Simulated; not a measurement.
## BNH₄ClF: molecular dynamics (part 3 of 3)

Continued. System: BNH₄ClF. Method: RKS PBE-D4/def2-SVP. It belongs to a series of runs on one base structure; here: dynamics from the highest image of the converged band.

Geometry of the input (Å):
```
B  0.0612  -0.1743  0.2602
N  0.0938  -0.2240  1.8138
H  -0.8018  -0.0455  2.2794
H  0.8825  0.2295  2.2837
Cl 1.5534  0.5300  -0.4935
F  -1.1430  0.1572  -0.2721
H  0.1902  -1.5942  0.0614
H  0.2028  -1.3926  1.0675
```

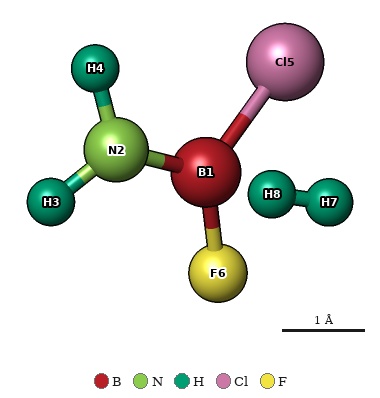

*The geometry at step 36 of the log (ball-and-stick view, seen at a tilt; atoms are numbered from 1 in the order of the input).*

**What the program printed, continued**
```
md step   194: t =    97.00 fs  T =  1679.3 K  F+E_penalty+E_count = -17455.56951823 eV  E_kin = 1.302390 eV  conserved = -17454.26712798 eV  (27 SCF iters, 3 dispersion substeps)
md step   195: t =    97.50 fs  T =  1675.0 K  F+E_penalty+E_count = -17455.56472086 eV  E_kin = 1.299034 eV  conserved = -17454.26568654 eV  (27 SCF iters, 3 dispersion substeps)
md step   196: t =    98.00 fs  T =  1692.8 K  F+E_penalty+E_count = -17455.57800612 eV  E_kin = 1.312900 eV  conserved = -17454.26510584 eV  (26 SCF iters, 3 dispersion substeps)
md step   197: t =    98.50 fs  T =  1742.8 K  F+E_penalty+E_count = -17455.61773670 eV  E_kin = 1.351668 eV  conserved = -17454.26606824 eV  (27 SCF iters, 3 dispersion substeps)
md step   198: t =    99.00 fs  T =  1807.8 K  F+E_penalty+E_count = -17455.66970098 eV  E_kin = 1.402044 eV  conserved = -17454.26765732 eV  (27 SCF iters, 3 dispersion substeps)
md step   199: t =    99.50 fs  T =  1858.5 K  F+E_penalty+E_count = -17455.70992462 eV  E_kin = 1.441340 eV  conserved = -17454.26858484 eV  (27 SCF iters, 3 dispersion substeps)
these checks for a lower state are left out or cut short: starts, cluster_reference, orbital_swaps, neighbouring_geometries, increment
901 factors; their error is unknown
mean field evaluation 1600: about -17455.6205 eV, gradient 1.5e-5 eV
mean field -17455.62046363 eV, -641.4822201939 hartree, gradient 1.5e-5 eV, S^2 0.000000; 0 other end points of the search recorded, 0 dependent functions left out
the calculation of the forces begins
reference -17455.62050584 eV, -641.4822217452 hartree; 21, 21 occupied and 59, 59 virtual orbitals, 901 factors
901 factors; their error is unknown
mean field -17455.62046363 eV, -641.4822201939 hartree, gradient 1.5e-5 eV, S^2 0.000000; 1 other end points of the search recorded, 0 dependent functions left out
the calculation of the forces begins
reference -17455.62050584 eV, -641.4822217452 hartree; 21, 21 occupied and 59, 59 virtual orbitals, 901 factors
md step   200: t =   100.00 fs  T =  1876.2 K  F+E_penalty+E_count = -17455.72355064 eV  E_kin = 1.455084 eV  conserved = -17454.26846661 eV  (26 SCF iters, 3 dispersion substeps)
```

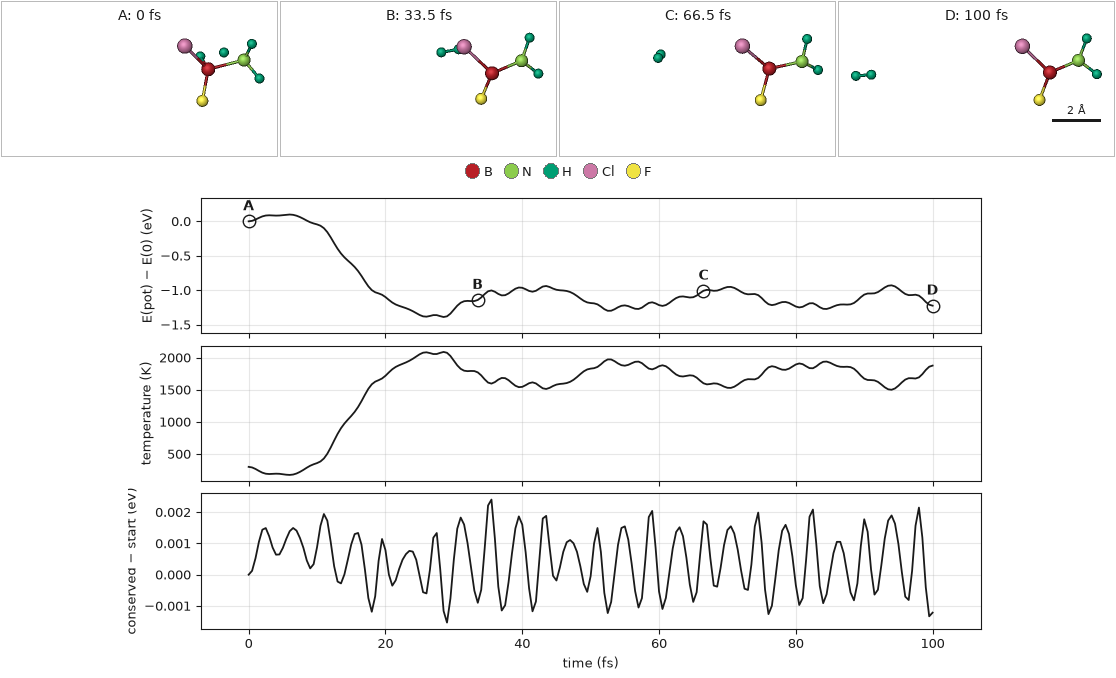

*Frames of the molecular dynamics (ball-and-stick, seen at a tilt) above the curves, on which the letters mark them.*

The trajectory kept here has 201 frames over 100 fs. The temperature starts at 300 K, ranges from 174 to 2089 K and averages 1765 K over the second half. The potential energy ends 1.224 eV below its first value. The conserved quantity stays within 0.0039 eV. After an unweighted best fit of the last frame on the first, the root-mean-square displacement is 3.77 Å, and H8 has moved furthest (7.13 Å).

```
Total energy: -17455.72359285 eV, -641.4860101228 hartree
Atom 0 at     0.021203     0.477696     0.486916 Å, force    -0.532047    -2.066277    -0.023681 eV/Å
Atom 1 at     0.060853     0.445652     1.875132 Å, force     0.917783     1.241213     1.517792 eV/Å
Atom 2 at    -0.763683     0.537406     2.465451 Å, force    -0.260357    -0.197363    -0.050979 eV/Å
Atom 3 at     0.915861     0.757585     2.383843 Å, force    -0.680667    -0.261589    -0.496458 eV/Å
Atom 4 at     1.531601     0.506834    -0.391482 Å, force     0.565593     0.471093    -0.659184 eV/Å
Atom 5 at    -1.080418    -0.028310    -0.111936 Å, force    -0.010292     0.812785    -0.287529 eV/Å
Atom 6 at     0.393865    -7.719661    -4.302508 Å, force     0.005182    -0.384198    -0.265393 eV/Å
Atom 7 at     0.402653    -8.363931    -4.747004 Å, force    -0.005195     0.384337     0.265432 eV/Å
Dipole moment:    -0.012443     0.218543     0.564783 e Å
```

**Trajectory as extended XYZ (Å, eV, eV/Å), 12 of the 201 frames kept, from step=0 to step=200**
```
8
Properties=species:S:1:pos:R:3:forces:R:3 step=0 time_fs=0.0 energy=-17454.49992 temperature=300.0
B     0.0612   -0.1743    0.2602    0.0221  -0.0010   0.0015
N     0.0938   -0.2240    1.8138    0.0077  -0.0156  -0.0120
H    -0.8018   -0.0455    2.2794   -0.0142   0.0099  -0.0019
H     0.8825    0.2295    2.2837    0.0082   0.0086   0.0077
Cl    1.5534    0.5300   -0.4935   -0.0102   0.0010   0.0053
F    -1.1430    0.1572   -0.2721   -0.0118   0.0056   0.0038
H     0.1902   -1.5942    0.0614    0.0022  -0.0096   0.0089
H     0.2028   -1.3926    1.0675   -0.0039   0.0010  -0.0133
8
Properties=species:S:1:pos:R:3:forces:R:3 step=18 time_fs=9.0 energy=-17454.51335 temperature=317.6
B     0.0231   -0.1393    0.2867    1.4414   1.2933   1.7671
N     0.1100   -0.2113    1.8262   -0.8450   0.6484  -0.2611
H    -0.7914   -0.0641    2.3074    0.3466  -0.0001  -0.0274
H     0.9149    0.1051    2.3907   -0.3379   0.0856  -0.5652
Cl    1.5575    0.5260   -0.4948   -0.5994  -0.3682   0.0365
F    -1.1553    0.1554   -0.2944    0.2603  -0.6762   0.1984
H     0.3452   -1.6943    0.0996   -0.1210  -0.6410  -1.2781
H     0.2770   -1.5260    0.9016   -0.1449  -0.3417   0.1300
8
Properties=species:S:1:pos:R:3:forces:R:3 step=36 time_fs=18.0 energy=-17455.49765 temperature=1584.9
B     0.0596   -0.0280    0.4002   -1.3524   1.6949  -1.1231
N     0.0870   -0.1802    1.8040    0.3490   0.6508   0.7602
H    -0.7571   -0.0820    2.3977    0.4666  -0.1738  -0.4951
H     0.9667    0.0975    2.2909   -0.7788  -0.3637  -0.3358
Cl    1.5499    0.5153   -0.4943   -0.5025  -0.4073   0.3372
F    -1.1513    0.1298   -0.3041    1.8180  -0.6650   1.1674
H     0.3734   -2.0441   -0.2351    0.0718  -0.3941  -0.8178
H     0.2819   -1.9171    0.5015   -0.0718  -0.3417   0.5070
8
Properties=species:S:1:pos:R:3:forces:R:3 step=55 time_fs=27.5 energy=-17455.86077 temperature=2056.4
B     0.0241    0.1993    0.4383    0.5892  -0.6413  -0.5388
N     0.0670   -0.1251    1.7892    0.5699   0.4254   1.2455
H    -0.7559   -0.1853    2.4185    0.6059  -0.0242  -0.5134
H     0.9887    0.0039    2.2519   -0.8338  -0.1783  -0.0352
Cl    1.5305    0.4959   -0.4864   -0.0278   0.1896   0.1938
F    -1.0820    0.0783   -0.2708   -0.9058   0.2709  -0.3671
H     0.3835   -2.6497   -0.7642    0.3216   0.0494  -2.2626
H     0.2846   -2.6658   -0.0600   -0.3193  -0.0916   2.2778
8
Properties=species:S:1:pos:R:3:forces:R:3 step=73 time_fs=36.5 energy=-17455.55361 temperature=1658.1
B     0.0246    0.3752    0.4388    0.6855  -2.6469   1.4051
N     0.0708   -0.0487    1.8013    0.0391   0.3448   1.1682
H    -0.7737   -0.3381    2.3470    0.6514   0.3582  -0.7619
H     0.9277   -0.1311    2.3967   -0.7649   0.3764  -0.8468
Cl    1.5120    0.4816   -0.4750    0.8043   0.7968  -0.3565
F    -1.0471    0.0360   -0.2502   -1.4169   0.7444  -0.6199
H     0.3970   -3.2451   -1.2832    0.1598   0.2833  -0.9859
H     0.2856   -3.4299   -0.5751   -0.1582  -0.2569   0.9978
8
Properties=species:S:1:pos:R:3:forces:R:3 step=91 time_fs=45.5 energy=-17455.50038 temperature=1590.3
B     0.0687    0.3763    0.5029   -1.3110  -2.0777  -2.7060
N     0.0683    0.0600    1.8278   -0.3658  -0.5717   2.3076
H    -0.8177   -0.4218    2.1134    1.0117   0.5157   0.2506
H     0.9210   -0.0805    2.4176   -1.0644   0.2346  -0.5787
Cl    1.5093    0.4836   -0.4702    0.9117   0.7754  -0.3362
F    -1.0636    0.0245   -0.2495    0.8172   1.1143   1.0576
H     0.4118   -3.8183   -1.7844   -0.1300  -0.3836   0.7200
H     0.2866   -4.1998   -1.0983    0.1306   0.3930  -0.7149
8
Properties=species:S:1:pos:R:3:forces:R:3 step=109 time_fs=54.5 energy=-17455.72556 temperature=1882.3
B     0.0466    0.2325    0.4493    1.2551   0.0209   1.9117
N     0.0373    0.1741    1.8934   -0.1269  -1.1480  -0.2941
H    -0.7590   -0.4311    2.2279    0.8544   0.8850   0.0112
H     0.9068    0.0562    2.4760   -1.0476   0.1990  -0.8707
Cl    1.5257    0.5017   -0.4727    0.3460   0.2019  -0.1312
F    -1.0619    0.0526   -0.2178   -1.2810  -0.1621  -0.6291
H     0.4213   -4.3896   -2.2456   -0.2701  -1.2050   1.2425
H     0.2932   -4.9636   -1.6574    0.2701   1.2082  -1.2404
8
Properties=species:S:1:pos:R:3:forces:R:3 step=127 time_fs=63.5 energy=-17455.58960 temperature=1706.6
B     0.0750    0.0872    0.4837   -0.9100   1.7903   0.2523
N    -0.0086    0.2597    1.9067    1.8515  -1.2067   0.9430
H    -0.6859   -0.2145    2.5472    0.1549   0.5066  -0.9936
H     0.9187    0.2723    2.4263   -1.1633   0.1289  -0.8122
Cl    1.5492    0.5238   -0.4769   -0.4338  -0.5249   0.5635
F    -1.0934    0.0786   -0.1996    0.5008  -0.6955   0.0462
H     0.4229   -4.9895   -2.6660   -0.2244  -1.3757   0.8014
H     0.3080   -5.6961   -2.2556    0.2243   1.3769  -0.8007
8
Properties=species:S:1:pos:R:3:forces:R:3 step=145 time_fs=72.5 energy=-17455.54787 temperature=1650.6
B     0.0593    0.0649    0.5381   -0.9232   2.2345  -2.1007
N     0.0019    0.2968    1.9035    1.5516  -0.1206   1.2253
H    -0.8097    0.1617    2.5347    0.6290   0.1389  -0.5195
H     0.9216    0.5970    2.3248   -1.3356  -0.5223  -0.0560
Cl    1.5634    0.5351   -0.4691   -0.9504  -0.8185   0.9609
F    -1.1133    0.0762   -0.1826    1.0286  -0.9126   0.4897
H     0.4177   -5.6339   -3.0661   -0.0388  -0.3263   0.0847
H     0.3293   -6.3832   -2.8737    0.0388   0.3269  -0.0843
8
Properties=species:S:1:pos:R:3:forces:R:3 step=164 time_fs=82.0 energy=-17455.68980 temperature=1836.6
B     0.0084    0.2095    0.4885    2.5863   1.1482   1.1714
N     0.0588    0.3130    1.9106   -0.6415   1.0449   0.5741
H    -0.8621    0.5641    2.3376    0.6089  -0.5352  -0.2222
H     0.8037    0.8085    2.4625   -0.5183  -0.7917  -1.0052
Cl    1.5568    0.5289   -0.4403   -0.7590  -0.3890   0.2683
F    -1.1058    0.0356   -0.1533   -1.2765  -0.4775  -0.7864
H     0.4091   -6.3554   -3.4909    0.1662   2.1843   0.0995
H     0.3550   -7.0666   -3.5232   -0.1662  -2.1841  -0.0994
8
Properties=species:S:1:pos:R:3:forces:R:3 step=182 time_fs=91.0 energy=-17455.54715 temperature=1650.5
B     0.0745    0.4120    0.4862   -2.2922  -2.2256  -0.0852
N     0.0736    0.3499    1.9012    0.2799   1.5877   0.0739
H    -0.8506    0.6765    2.2185    0.1959  -0.3249   0.6088
H     0.8718    0.8212    2.3970   -0.9361  -0.5442  -0.3861
Cl    1.5364    0.5148   -0.4075    0.9220   0.3380  -0.9067
F    -1.1213   -0.0166   -0.1424    1.8305   1.1688   0.6951
H     0.4024   -7.0316   -3.8990    0.0509   1.4448   0.4901
H     0.3780   -7.7213   -4.1329   -0.0509  -1.4446  -0.4900
8
Properties=species:S:1:pos:R:3:forces:R:3 step=200 time_fs=100.0 energy=-17455.72355 temperature=1876.2
B     0.0212    0.4777    0.4869   -0.5320  -2.0663  -0.0237
N     0.0609    0.4457    1.8751    0.9178   1.2412   1.5178
H    -0.7637    0.5374    2.4655   -0.2604  -0.1974  -0.0510
H     0.9159    0.7576    2.3838   -0.6807  -0.2616  -0.4965
Cl    1.5316    0.5068   -0.3915    0.5656   0.4711  -0.6592
F    -1.0804   -0.0283   -0.1119   -0.0103   0.8128  -0.2875
H     0.3939   -7.7197   -4.3025    0.0052  -0.3842  -0.2654
H     0.4027   -8.3639   -4.7470   -0.0052   0.3843   0.2654
```

**Results in brief**

```csv
quantity,value
outcome,finished
mean temperature over the second half,1765 K
trajectory,"200 steps, 100 fs"
ensemble,nve
temperature in the input,300.0 K
time step,0.5 fs
potential energy (last step),−17455.7236 eV
mean-field energy (last step),−17455.6205 eV
largest force (length of the vector) (last step),2.165 eV/Å
wall time,5.5 min
peak memory,0.1 GiB
```

**Remarks**

So short a trajectory is not equilibrated.

Hardware used: one thread of Arm Neoverse V2. The host was shared with other jobs. The program was a development build.
